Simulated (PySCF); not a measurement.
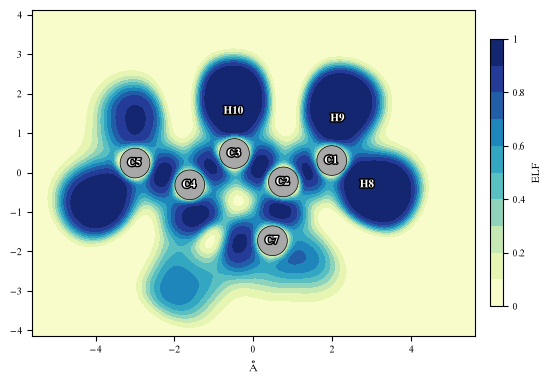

C6H8B (doublet). Electron localisation function on the plane of atoms C1, C2 and C3. Grey discs cover the atomic cores.

Geometry: GFN2-xTB.

Theory: UKS B3LYP, pcH-1 on B C H, non-relativistic, mean-field spin-orbit, GIAO in PySCF 2.14.0, density-fitted response routines.

Input

```
{"job": {"kind": "epr", "basis": "pcH-1"}, "charge": 0, "multiplicity": 2}
C     -2.256483     0.915376    -0.515994
C     -1.175998     0.200404    -0.171327
C      0.189047     0.595966    -0.355235
C      1.123699    -0.268091     0.201712
C      2.598102    -0.071106     0.057799
B      0.258537    -1.099823     1.060664
C     -1.227880    -1.117400     0.586960
H     -3.255129     0.552850    -0.344990
H     -2.163776     1.892751    -0.958184
H      0.446144     1.506789    -0.876834
H      2.986393     0.526912     0.883730
H      2.829050     0.446304    -0.871549
H      3.117015    -1.028405     0.067639
H     -2.032484    -1.111365     1.321670
H     -1.440651    -1.933175    -0.107975
```

Command:

```sh
OMP_NUM_THREADS=1 python probes_run.py task.json out
```

Question: Describe what can be read from this map.

Answer: Atoms in the plane: C and H.
C–C (1.34 Å): the ELF peaks at about 0.95 between the atoms (a short, multiple covalent bond).
C–H (1.08 Å): the ELF climbs to about 1 towards the hydrogen, as it does in any bond to H; an ordinary covalent bond to hydrogen.
C–C (1.39 Å): the ELF peaks at about 0.95 between the atoms; localised, covalent bonding.
C–C (1.43 Å): the ELF peaks at about 0.95 between the atoms; a covalent bond.
C–C (1.49 Å): the ELF peaks at about 0.95 between the atoms (a shared electron pair).

The PySCF run behind this (15 atoms in its input) took 66 s (wall time) on one thread of Intel Xeon Platinum 8259CL, with a peak memory of 0.95 GiB. The host was shared, so the time is rough.
